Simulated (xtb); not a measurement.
Run report: C2H3ClGaN, single-point calculation

- system: C2H3ClGaN
- method: GFN2-xTB (xtb 6.7.1)

The geometry comes from this level: PBE0-D4/def2-TZVP.

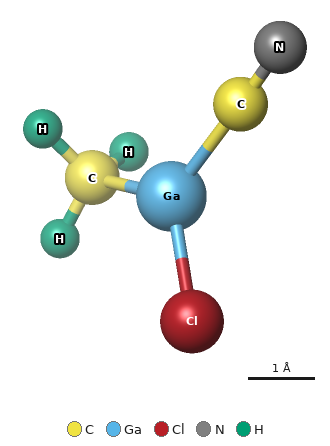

Fig. 1: The structure as given in the input (ball-and-stick view, seen at a tilt). Sticks mark near contacts.

**The input (mol.xyz)**
```
8

C     -1.266000    -0.405600     0.227000
Ga     0.610600     0.071400     0.321500
Cl     1.764500    -0.066900     2.108400
C      1.644900     0.722800    -1.187800
N      2.218900     1.105800    -2.111500
H     -1.632900    -0.727300     1.200300
H     -1.402200    -1.211000    -0.497800
H     -1.845800     0.453700    -0.116100
```

**File xcontrol**
```
$scc
   guess=goedecker
$end
```

Run on 1 thread of Intel Xeon @ 2.70GHz, 189 GiB of memory available, shared host.

Command:
```bash
xtb mol.xyz -I xcontrol -P 1 > mol.out 2> xtb.err
```

**What the program printed**
```
* xtb version 6.7.1
   ID    Z sym.   atoms
    1    6 C      1, 4
    2   31 Ga     2
    3   17 Cl     3
    4    7 N      5
    5    1 H      6-8

           -------------------------------------------------
          |                Calculation Setup                |
           -------------------------------------------------

          program call               : xtb mol.xyz -I xcontrol -P 1
          coordinate file            : mol.xyz
          omp threads                :                     1

           -------------------------------------------------
          |                 G F N 2 - x T B                 |
           -------------------------------------------------

      * Hamiltonian:
        H0-scaling (s, p, d)           1.850000    2.230000    2.230000
        zeta-weighting                 0.500000
      * Dispersion:
        s8                             2.700000
        a1                             0.520000
        a2                             5.000000
        s9                             5.000000
      * Repulsion:
        kExp                           1.500000    1.000000
        rExp                           1.000000
      * Coulomb:
        alpha                          2.000000
        third order                    shell-resolved
        anisotropic                    true
        a3                             3.000000
        a5                             4.000000
        cn-shift                       1.200000
        cn-exp                         4.000000
        max-rad                        5.000000

          ...................................................
          :                      SETUP                      :
          :.................................................:
          :  # basis functions                  35          :
          :  # atomic orbitals                  33          :
          :  # shells                           15          :
          :  # electrons                        26          :
          :  max. iterations                   250          :
          :  Hamiltonian                  GFN2-xTB          :
          :  restarted?                      false          :
          :  GBSA solvation                  false          :
          :  PC potential                    false          :
          :  electronic temp.          300.0000000     K    :
          :  accuracy                    1.0000000          :
          :  -> integral cutoff          0.2500000E+02      :
          :  -> integral neglect         0.1000000E-07      :
          :  -> SCF convergence          0.1000000E-05 Eh   :
          :  -> wf. convergence          0.1000000E-03 e    :
          :  Broyden damping             0.4000000          :
          :  net charge                          0          :
          :  unpaired electrons                  0          :
          ...................................................

 iter      E             dE          RMSdq      gap      omega  full diag
   1    -14.5860125 -0.145860E+02  0.175E+01    3.83       0.0  T
   2    -14.5844739  0.153858E-02  0.107E+01    4.56       1.0  T
   3    -14.3022898  0.282184E+00  0.832E+00    3.86       1.0  T
   4    -14.6363028 -0.334013E+00  0.135E+00    4.29       1.0  T
   5    -14.6374406 -0.113777E-02  0.314E-01    4.26       1.0  T
   6    -14.6376252 -0.184583E-03  0.229E-01    4.28       1.0  T
   7    -14.6376554 -0.302344E-04  0.961E-02    4.29       1.0  T
   8    -14.6376608 -0.538259E-05  0.296E-02    4.30       1.2  T
   9    -14.6376622 -0.141707E-05  0.218E-02    4.30       1.6  T
  10    -14.6376632 -0.966624E-06  0.126E-02    4.30       2.8  T
  11    -14.6376635 -0.322094E-06  0.266E-03    4.30      13.3  T
  12    -14.6376635 -0.229950E-07  0.933E-04    4.30      37.9  T
  13    -14.6376635 -0.142655E-08  0.396E-04    4.30      89.2  T

   *** convergence criteria satisfied after 13 iterations ***

         #    Occupation            Energy/Eh            Energy/eV
      -------------------------------------------------------------
         1        2.0000           -1.0653722             -28.9903
       ...           ...                  ...                  ...
         7        2.0000           -0.4974602             -13.5366
         8        2.0000           -0.4956631             -13.4877
         9        2.0000           -0.4956444             -13.4872
        10        2.0000           -0.4513455             -12.2817
        11        2.0000           -0.4506290             -12.2622
        12        2.0000           -0.4436112             -12.0713
        13        2.0000           -0.4206510             -11.4465 (HOMO)
        14                         -0.2627903              -7.1509 (LUMO)
        15                         -0.2589916              -7.0475
        16                         -0.2469303              -6.7193
        17                         -0.1328861              -3.6160
        18                         -0.0067014              -0.1824
       ...                                ...                  ...
        33                          1.3107925              35.6685
      -------------------------------------------------------------
                  HL-Gap            0.1578607 Eh            4.2956 eV
             Fermi-level           -0.3417207 Eh           -9.2987 eV

 SCC (total)                   0 d,  0 h,  0 min,  0.008 sec
 SCC setup                      ...        0 min,  0.000 sec (  1.500%)
 Dispersion                     ...        0 min,  0.000 sec (  0.475%)
 classical contributions        ...        0 min,  0.000 sec (  0.170%)
 integral evaluation            ...        0 min,  0.001 sec ( 13.360%)
 iterations                     ...        0 min,  0.004 sec ( 50.005%)
 molecular gradient             ...        0 min,  0.003 sec ( 32.838%)
 printout                       ...        0 min,  0.000 sec (  1.533%)

         :::::::::::::::::::::::::::::::::::::::::::::::::::::
         ::                     SUMMARY                     ::
         :::::::::::::::::::::::::::::::::::::::::::::::::::::
         :: total energy             -14.470382149405 Eh    ::
         :: gradient norm              0.047153395239 Eh/a0 ::
         :: HOMO-LUMO gap              4.295607418050 eV    ::
         ::.................................................::
         :: SCC energy               -14.637654951343 Eh    ::
         :: -> isotropic ES            0.021291594360 Eh    ::
         :: -> anisotropic ES          0.000937723491 Eh    ::
         :: -> anisotropic XC          0.016374121962 Eh    ::
         :: -> dispersion             -0.004726609067 Eh    ::
         :: repulsion energy           0.167272801938 Eh    ::
         :: add. restraining           0.000000000000 Eh    ::
         :: total charge              -0.000000000000 e     ::
         :::::::::::::::::::::::::::::::::::::::::::::::::::::

           -------------------------------------------------
          |                Property Printout                |
           -------------------------------------------------

    * Orbital Energies and Occupations

         #    Occupation            Energy/Eh            Energy/eV
      -------------------------------------------------------------
         1        2.0000           -1.0653722             -28.9903
         2        2.0000           -0.6553374             -17.8326
         3        2.0000           -0.6298209             -17.1383
         4        2.0000           -0.5859057             -15.9433
         5        2.0000           -0.5125737             -13.9478
         6        2.0000           -0.5114378             -13.9169
         7        2.0000           -0.4974602             -13.5366
         8        2.0000           -0.4956631             -13.4877
         9        2.0000           -0.4956444             -13.4872
        10        2.0000           -0.4513455             -12.2817
        11        2.0000           -0.4506290             -12.2622
        12        2.0000           -0.4436112             -12.0713
        13        2.0000           -0.4206510             -11.4465 (HOMO)
        14                         -0.2627903              -7.1509 (LUMO)
        15                         -0.2589916              -7.0475
        16                         -0.2469303              -6.7193
        17                         -0.1328861              -3.6160
        18                         -0.0067014              -0.1824
        19                          0.0081074               0.2206
        20                          0.0143225               0.3897
        21                          0.0152784               0.4157
        22                          0.0156708               0.4264
        23                          0.0300523               0.8178
        24                          0.0466919               1.2706
       ...                                ...                  ...
        33                          1.3107925              35.6685
      -------------------------------------------------------------
                  HL-Gap            0.1578607 Eh            4.2956 eV
             Fermi-level           -0.3417207 Eh           -9.2987 eV

     #   Z          covCN         q      C6AA      α(0)
     1   6 C        3.641    -0.142    23.639     6.991
     2  31 Ga       2.530     0.080   216.731    33.015
     3  17 Cl       0.791    -0.117   102.656    15.499
     4   6 C        1.778     0.062    29.652     8.803
     5   7 N        0.912    -0.162    24.502     7.158
     6   1 H        0.925     0.099     1.796     2.096
     7   1 H        0.925     0.090     1.878     2.143
     8   1 H        0.925     0.090     1.877     2.142

 Mol. C6AA /au·bohr⁶  :       1902.761310
 Mol. C8AA /au·bohr⁸  :      96056.905959
 Mol. α(0) /au        :         77.847375

Wiberg/Mayer (AO) data.
largest (>0.10) Wiberg bond orders for each atom

 ---------------------------------------------------------------------------
     #   Z sym  total        # sym  WBO       # sym  WBO       # sym  WBO
 ---------------------------------------------------------------------------
     1   6 C    3.988 --     2 Ga   0.956     8 H    0.919     7 H    0.919
                             6 H    0.918     4 C    0.130     3 Cl   0.119
     2  31 Ga   3.390 --     3 Cl   1.279     1 C    0.956     4 C    0.797
                             5 N    0.150
     3  17 Cl   1.497 --     2 Ga   1.279     1 C    0.119
     4   6 C    3.865 --     5 N    2.866     2 Ga   0.797     1 C    0.130
     5   7 N    3.066 --     4 C    2.866     2 Ga   0.150
     6   1 H    0.989 --     1 C    0.918
     7   1 H    0.992 --     1 C    0.919
     8   1 H    0.992 --     1 C    0.919
 ---------------------------------------------------------------------------

Topologies differ in total number of bonds
Writing topology from bond orders to xtbtopo.mol

molecular dipole:
                 x           y           z       tot (Debye)
 q only:       -1.302      -0.384       0.150
   full:       -1.553      -0.518       0.414       4.293
molecular quadrupole (traceless):
                xx          xy          yy          xz          yz          zz
 q only:        0.154      -0.991       2.603       0.801       1.714      -2.757
  q+dip:        0.231      -1.746       2.924       3.161       2.617      -3.154
   full:       -1.294      -3.620       6.844       3.800       4.609      -5.550

           -------------------------------------------------
          | TOTAL ENERGY              -14.470382149405 Eh   |
          | GRADIENT NORM               0.047153395239 Eh/α |
          | HOMO-LUMO GAP               4.295607418050 eV   |
           -------------------------------------------------

------------------------------------------------------------------------
------------------------------------------------------------------------
 total:
 *  cpu-time:     0 d,  0 h,  0 min,  0.021 sec
 * ratio c/w:     0.967 speedup
 SCF:
 *  cpu-time:     0 d,  0 h,  0 min,  0.008 sec
 * ratio c/w:     0.963 speedup
```

**Standard error**
```
normal termination of xtb
```

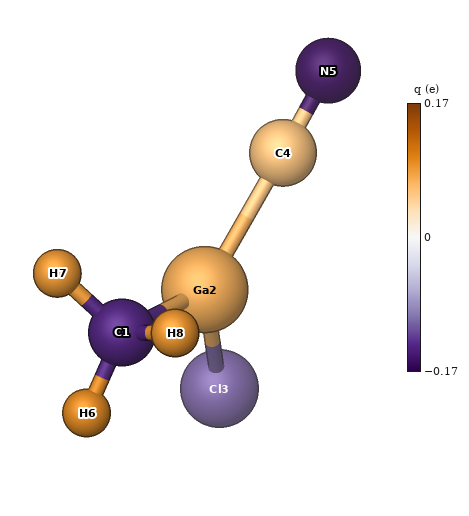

Fig. 2: Mulliken charges, as the colour of each atom (ball-and-stick view, seen at a tilt; atoms are numbered from 1 in the order of the input). By element: C −0.14 to +0.06, Ga +0.08, Cl −0.12, N −0.16 and H +0.09 to +0.10 e.

**Results in brief**

| quantity | value |
| --- | --- |
| outcome | converged |
| electrons treated | 26 |
| total energy | −14.470382 hartree |
| dispersion energy | −0.004727 hartree |
| basis functions | 35 |
| HOMO | −11.45 eV |
| LUMO | −7.15 eV |
| dipole moment | 4.29 D |
| peak memory | 0.071 GiB |
